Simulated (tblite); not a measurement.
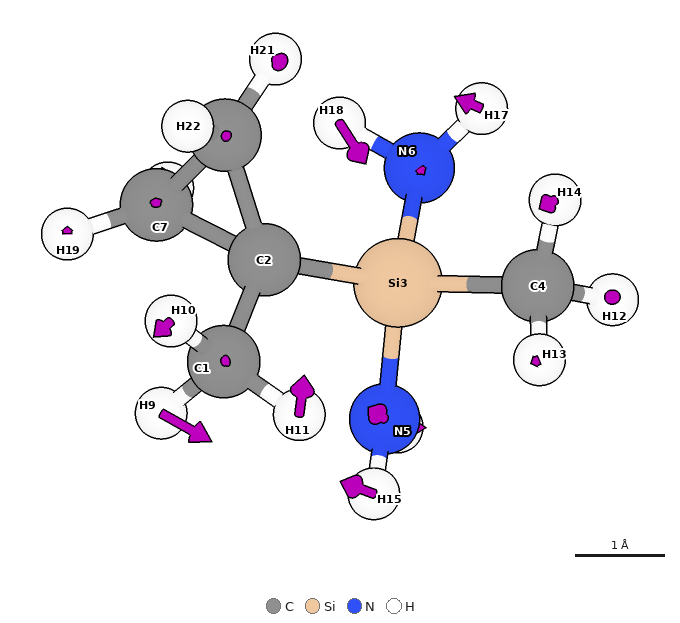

This is a relaxation of C5H14N2Si. The starting structure is drawn; purple arrows show the displacements, at their true length. The two geometries are superimposed by the best rigid fit.

Style: ball-and-stick. Shown at a tilt.

The calculation used tblite 0.8.0, GFN2-xTB geometry optimisation, gas phase. 

**Which element moves most?**

Hydrogen: up to 0.79 Å, against 0.35 Å for nitrogen.

**What did the optimiser do to the structure, and how much energy did it gain?**

Over 83 geometry steps the energy falls by 76.0 kJ/mol. An H atom moves most after the best rigid fit: 0.79 Å. Largest moves by element: H 0.79 Å, N 0.35 Å, C 0.11 Å, Si 0.06 Å. Among the contacts that change: N–Si 1.793 → 1.730 Å, H–N 1.058 → 1.007 Å, C–H 1.125 → 1.085 Å, C–Si 1.860 → 1.900 Å. Bond angles that change, for instance: Si–N–H 107.2° → 118.3°, C–Si–N 107.5° → 117.6°, H–N–H 119.3° → 109.7°. Among other motions, torsion angles change about N–Si by about 35°, C–C by about 30°.

The GFN2-xTB geometry optimisation behind this (22 atoms in its input) took 1.2 s of wall time on one thread of Arm Neoverse N1, with a peak memory of 0.18 GiB. The host was shared, so the time is rough.
